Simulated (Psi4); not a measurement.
# AlOF₂: polarizability calculation

- system: AlOF₂, multiplicity 2, SMILES [O][Al]([F])[F]
- method: BLYP/aug-cc-pCVDZ, UKS (Psi4 1.11)

The geometry comes from this level: PBE0-D4/def2-TZVP.

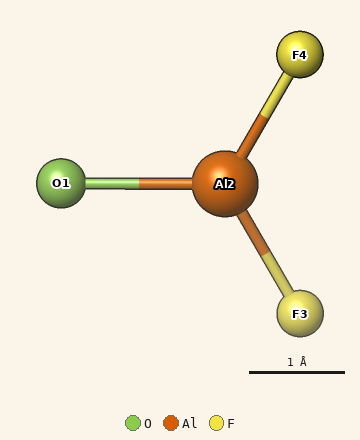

Figure 1. The structure as given in the input (ball-and-stick view, seen at an oblique angle; atoms are numbered from 1 in the order of the input). Sticks mark near contacts. Bond lengths as drawn: Al–F 1.63 Å and Al–O 1.72 Å.

**The input (run.py)**
```python
import psi4

psi4.set_memory('1600 MB')
psi4.set_num_threads(1)
psi4.set_output_file('alf2o.out', False)

geom = psi4.geometry("""
0 2
O      0.682900    -0.910900     1.260000
Al    -0.000600     0.004300    -0.032400
F     -1.477200    -0.401600    -0.592500
F      0.850400     1.247900    -0.655300
""")

options = {'basis': 'aug-cc-pCVDZ', 'reference': 'uks', 'guess': 'sapgau', 'maxiter': 50}
psi4.set_options(options)

energy_value = psi4.properties('blyp', properties=['dipole_polarizabilities'])
print('E =', round(energy_value, 9))
```

Run on 1 thread of AMD EPYC (Zen 5), 16 GiB of memory available, shared host.

Launch command:
```bash
python run.py
```

**Log**
```
Psi4 1.11 release

   => Loading Basis Set <=

    Name: AUG-CC-PCVDZ
    Role: ORBITAL
    Keyword: BASIS

         ---------------------------------------------------------
                                   SCF
                              UKS Reference
                        1 Threads,   1525 MiB Core
         ---------------------------------------------------------

  ==> Geometry <==

    Molecular point group: c1
    Full point group: C1

    Geometry (in Angstrom), charge = 0, multiplicity = 2:

       Center              X                  Y                   Z               Mass
    ------------   -----------------  -----------------  -----------------  -----------------
         O            0.695267796953    -0.930963432000     1.314670108661    15.994914619570
         AL           0.011767796953    -0.015763432000     0.022270108661    26.981538530000
         F           -1.464832203047    -0.421663432000    -0.537829891339    18.998403162730
         F            0.862767796953     1.227836568000    -0.600629891339    18.998403162730

  Running in c1 symmetry.

  Rotational constants: A =      0.23679  B =      0.21795  C =      0.11349 [cm^-1]
  Rotational constants: A =   7098.80571  B =   6533.88491  C =   3402.32026 [MHz]
  Nuclear repulsion =  149.228779344674905

  Charge       = 0
  Multiplicity = 2
  Electrons    = 39
  Nalpha       = 20
  Nbeta        = 19

  ==> Algorithm <==

  SCF Algorithm Type is DF.
  DIIS enabled.
  MOM disabled.
  Fractional occupation disabled.
  Guess Type is SAPGAU.
  Energy threshold   = 1.00e-06
  Density threshold  = 1.00e-06
  Integral threshold = 1.00e-12

  ==> Primary Basis <==

  Basis Set: AUG-CC-PCVDZ
    Blend: AUG-CC-PCVDZ
    Number of shells: 47
    Number of basis functions: 117
    Number of Cartesian functions: 126
    Spherical Harmonics?: true
    Max angular momentum: 2

  ==> DFT Potential <==

   => LibXC <=

    Version 7.1.2

   => Composite Functional: BLYP <=

    BLYP GGA Exchange-Correlation Functional

    Deriv               =              1
    GGA                 =           TRUE
    Meta                =          FALSE

    Exchange Hybrid     =          FALSE
    MP2 Hybrid          =          FALSE

   => Exchange Functionals <=

    1.0000     XC_GGA_X_B88

   => Correlation Functionals <=

    1.0000     XC_GGA_C_LYP

   => LibXC Density Thresholds  <==

    XC_GGA_C_LYP:  1.00E-14
    XC_GGA_X_B88:  1.00E-15

   => Molecular Quadrature <=

    Radial Scheme          =       TREUTLER
    Pruning Scheme         =           NONE
    Nuclear Scheme         =       TREUTLER

    Blocking Scheme        =         OCTREE
    BS radius alpha        =              1
    Pruning alpha          =              1
    Radial Points          =             75
    Spherical Points       =            302
    Total Points           =          88908
    Total Blocks           =            729
    Max Points             =            256
    Max Functions          =            109
    Weights Tolerance      =       1.00E-15

   => Loading Basis Set <=

    Name: (AUG-CC-PCVDZ AUX)
    Role: JKFIT
    Keyword: DF_BASIS_SCF

   => Loading Basis Set <=

    Name: SAP_HELFEM_LARGE
    Role: ORBITAL
    Keyword: SAPGAU_BASIS

  ==> Integral Setup <==

  DFHelper Memory: AOs need 0.039 GiB; user supplied 0.894 GiB.
  SCF_SUBTYPE=INCORE selected. In-core MEM_DF algorithm will be used.
  Using in-core AOs.

  ==> MemDFJK: Density-Fitted J/K Matrices <==

    J tasked:                   Yes
    K tasked:                    No
    wK tasked:                   No
    Memory [MiB]:               915
    Algorithm:                 Core
    Schwarz Cutoff:           1E-12
    Mask sparsity (%):       4.8506
    Fitting Condition:        1E-10

   => Auxiliary Basis Set <=

  Basis Set: (AUG-CC-PCVDZ AUX)
    Blend: DEF2-UNIVERSAL-JKFIT
    Number of shells: 113
    Number of basis functions: 359
    Number of Cartesian functions: 434
    Spherical Harmonics?: true
    Max angular momentum: 4

  Cached 100.0% of DFT collocation blocks in 0.223 [GiB].

  Minimum eigenvalue in the overlap matrix is 7.8082570574E-04.
  Reciprocal condition number of the overlap matrix is 1.4157086238E-04.
    Using symmetric orthogonalization.

  ==> Pre-Iterations <==

   -------------------------------------------------------
    Irrep   Nso     Nmo     Nalpha   Nbeta   Ndocc  Nsocc
   -------------------------------------------------------
     A        117     117      20      19      19       1
   -------------------------------------------------------
    Total     117     117      20      19      19       1
   -------------------------------------------------------

  ==> Iterations <==

                           Total Energy        Delta E     RMS |[F,P]|

   @DF-UKS iter   1:  -517.29967906056402   -5.17300e+02   6.03125e-03 DIIS/ADIIS
   @DF-UKS iter   2:  -516.77453775855633    5.25141e-01   1.23516e-02 DIIS/ADIIS
   @DF-UKS iter   3:  -517.43977830644872   -6.65241e-01   2.08204e-03 DIIS/ADIIS
   @DF-UKS iter   4:  -517.45383101932441   -1.40527e-02   1.36100e-03 DIIS/ADIIS
   @DF-UKS iter   5:  -517.46327795831917   -9.44694e-03   2.63201e-04 DIIS/ADIIS
   @DF-UKS iter   6:  -517.46366732824515   -3.89370e-04   4.84355e-05 DIIS
   @DF-UKS iter   7:  -517.46368011397408   -1.27857e-05   9.49583e-06 DIIS
   @DF-UKS iter   8:  -517.46368028324719   -1.69273e-07   2.57937e-06 DIIS
   @DF-UKS iter   9:  -517.46368032056012   -3.73129e-08   1.92962e-07 DIIS
  Energy and wave function converged.

  ==> Post-Iterations <==

   Electrons on quadrature grid:
      Nalpha   =   19.9999738097 ; deviation = -2.619e-05
      Nbeta    =   18.9999723474 ; deviation = -2.765e-05
      Ntotal   =   38.9999461571 ; deviation = -5.384e-05

   @Spin Contamination Metric:   1.989543333E-03
   @S^2 Expected:                7.500000000E-01
   @S^2 Observed:                7.519895433E-01
   @S   Expected:                5.000000000E-01
   @S   Observed:                5.000000000E-01

    Orbital Energies [Eh]
    ---------------------

    Alpha Occupied:

       1A    -55.502303     2A    -24.306353     3A    -24.306343
       4A    -18.864561     5A     -4.003877     6A     -2.616728
       7A     -2.610237     8A     -2.610177     9A     -1.080643
      10A     -1.072680    11A     -0.898543    12A     -0.447041
      13A     -0.411981    14A     -0.392949    15A     -0.387211
      16A     -0.373473    17A     -0.371442    18A     -0.366207
      19A     -0.351138    20A     -0.304163

    Alpha Virtual:

      21A     -0.093064    22A     -0.045674    23A      0.003501
      24A      0.004986    25A      0.022180    26A      0.029987
      27A      0.076911    28A      0.080477    29A      0.085484
      30A      0.088077    31A      0.090131    32A      0.095572
      33A      0.104002    34A      0.170678    35A      0.178285
      36A      0.191796    37A      0.202023    38A      0.216641
      39A      0.226884    40A      0.247675    41A      0.250997
      42A      0.268805    43A      0.284363    44A      0.293570
      45A      0.319640    46A      0.335226    47A      0.347789
      48A      0.353735    49A      0.375244    50A      0.417803
      51A      0.445592    52A      0.532521    53A      0.625569
      54A      0.666193    55A      0.769387    56A      0.849384
      57A      0.873435    58A      0.907514    59A      0.963051
      60A      1.012436    61A      1.044821    62A      1.067502
      63A      1.094632    64A      1.142794    65A      1.198275
      66A      1.200277    67A      1.231136    68A      1.277678
      69A      1.287821    70A      1.332439    71A      1.356048
      72A      1.415614    73A      1.421314    74A      1.458306
      75A      1.667705    76A      1.736476    77A      1.740336
      78A      1.841501    79A      2.018324    80A      2.306476
      81A      2.385651    82A      3.074201    83A      3.098939
      84A      3.140715    85A      3.206442    86A      3.276871
      87A      4.296875    88A      4.321436    89A      4.336770
      90A      4.366623    91A      4.367101    92A      4.410975
      93A      4.447916    94A      4.449477    95A      4.494528
      96A      4.616577    97A      4.623974    98A      5.043281
      99A      5.102904   100A      8.030833   101A      8.031665
     102A      8.067522   103A      8.108260   104A      8.131014
     105A      8.291862   106A     32.893690   107A     37.544745
     108A     37.644342   109A     37.905920   110A     41.452756
     111A     41.535198   112A     47.047831   113A     47.072341
     114A     47.093802   115A     47.195862   116A     47.331345
     117A     47.410509

    Beta Occupied:

       1A    -55.502329     2A    -24.306150     3A    -24.306140
       4A    -18.843878     5A     -4.003922     6A     -2.616624
       7A     -2.610329     8A     -2.610329     9A     -1.080183
      10A     -1.072240    11A     -0.842939    12A     -0.445684
      13A     -0.411763    14A     -0.387135    15A     -0.384794
      16A     -0.372456    17A     -0.365506    18A     -0.332809
      19A     -0.283597

    Beta Virtual:

      20A     -0.270440    21A     -0.089802    22A     -0.036036
      23A      0.004589    24A      0.005203    25A      0.023225
      26A      0.030797    27A      0.079051    28A      0.081010
      29A      0.086189    30A      0.088121    31A      0.096826
      32A      0.097616    33A      0.105053    34A      0.177286
      35A      0.179717    36A      0.191693    37A      0.203807
      38A      0.217091    39A      0.227862    40A      0.248212
      41A      0.251481    42A      0.270180    43A      0.287899
      44A      0.293551    45A      0.319399    46A      0.336344
      47A      0.354490    48A      0.359606    49A      0.377641
      50A      0.423002    51A      0.446111    52A      0.534158
      53A      0.635066    54A      0.666384    55A      0.792669
      56A      0.878705    57A      0.894011    58A      0.914876
      59A      0.966159    60A      1.045082    61A      1.064729
      62A      1.077130    63A      1.094827    64A      1.144580
      65A      1.198623    66A      1.222524    67A      1.231282
      68A      1.278800    69A      1.293404    70A      1.332597
      71A      1.356821    72A      1.423733    73A      1.431761
      74A      1.459807    75A      1.668698    76A      1.739241
      77A      1.747657    78A      1.843690    79A      2.043857
      80A      2.309797    81A      2.385824    82A      3.142471
      83A      3.173967    84A      3.209042    85A      3.243325
      86A      3.287976    87A      4.297618    88A      4.322089
      89A      4.337600    90A      4.366751    91A      4.367947
      92A      4.411161    93A      4.448696    94A      4.450199
      95A      4.494686    96A      4.616636    97A      4.624286
      98A      5.044682    99A      5.102812   100A      8.030885
     101A      8.031694   102A      8.067573   103A      8.108280
     104A      8.130919   105A      8.291940   106A     32.925237
     107A     37.593404   108A     37.655275   109A     37.917035
     110A     41.453080   111A     41.535504   112A     47.048409
     113A     47.072921   114A     47.093889   115A     47.195944
     116A     47.331376   117A     47.410554

    Final Occupation by Irrep:
              A
    DOCC [    19 ]
    SOCC [     1 ]
    NA   [    20 ]
    NB   [    19 ]

  @DF-UKS Final Energy:  -517.46368032056012

   => Energetics <=

    Nuclear Repulsion Energy =            149.2287793446749049
    One-Electron Energy =               -1016.7447670944115998
    Two-Electron Energy =                 398.3074777891824851
    DFT Exchange-Correlation Energy =     -48.2551703600058204
    Empirical Dispersion Energy =           0.0000000000000000
    VV10 Nonlocal Energy =                  0.0000000000000000
    Total Energy =                       -517.4636803205601154

  UHF NO Occupations:
  HONO-2 :   18  A 1.9997427
  HONO-1 :   19  A 1.9995482
  HONO-0 :   20  A 1.0000000
  LUNO+0 :   21  A 0.0004518
  LUNO+1 :   22  A 0.0002573
  LUNO+2 :   23  A 0.0002558
  LUNO+3 :   24  A 0.0000278

Computation Completed

Properties will be evaluated at   0.000000,   0.000000,   0.000000 [a0]

Properties computed using the BLYP density matrix

 Multipole Moments:

 ------------------------------------------------------------------------------------
     Multipole            Electronic (a.u.)      Nuclear  (a.u.)        Total (a.u.)
 ------------------------------------------------------------------------------------

 L = 1.  Multiply by 2.5417464519 to convert [e a0] to [Debye]
 Dipole X            :         -0.5890883            0.5603871           -0.0287012
 Dipole Y            :          0.7887873           -0.7503608            0.0384265
 Dipole Z            :         -1.1138488            1.0596341           -0.0542147
 Magnitude           :                                                    0.0723849

 ------------------------------------------------------------------------------------

         ---------------------------------------------------------
                       CPSCF Linear Response Solver
         ---------------------------------------------------------

   ==> Requested Responses <==

    Dipole polarizabilities

   ==> Coupled-Perturbed UKS Solver <==

    Maxiter             =         100
    Convergence         =   1.000E-06
    Number of equations =           6
   -----------------------------------------------------
     Iter   Residual RMS      Max RMS  Remain  Time [s]
   -----------------------------------------------------
    Guess      2.730e+00    2.733e+00       3         1
        1      1.531e+00    1.624e+00       3         2
        2      3.474e-01    3.674e-01       3         3
        3      9.763e-02    1.091e-01       3         4
        4      3.788e-02    3.986e-02       3         5
        5      9.701e-03    1.028e-02       3         7
        6      4.064e-03    4.991e-03       3         8
        7      1.917e-03    2.489e-03       3         9
        8      7.077e-04    7.354e-04       3        10
        9      1.419e-04    1.500e-04       3        11
       10      6.924e-05    7.864e-05       3        13
       11      1.142e-04    1.205e-04       3        14
       12      1.907e-05    1.990e-05       3        15
       13      3.065e-06    3.351e-06       3        16
       14      8.960e-07    9.402e-07       0        18
   -----------------------------------------------------

    Solver has converged.

   ==> Response Properties <==

    => Dipole polarizabilities <=

              X          Y          Z
    ----- ---------- ---------- ----------
      X     26.48689    1.17655    2.29807
      Y      1.17655   25.47235   -3.30165
      Z      2.29807   -3.30164   25.70295

	total time  =         22 seconds =       0.37 minutes
```

**Standard output**
```
E = -517.463680321
```

**Results in brief**

```json
{"quantity": "outcome", "value": "converged"}
{"quantity": "total energy", "value": "−517.463680 hartree"}
{"quantity": "basis functions", "value": "117"}
{"quantity": "⟨S²⟩", "value": "0.752"}
{"quantity": "dipole moment", "value": "0.18 D"}
{"quantity": "wall time", "value": "22 s"}
{"quantity": "peak memory", "value": "0.51 GiB"}
```

**Remarks**

Settings chosen away from the usual ones: guess set to sapgau.
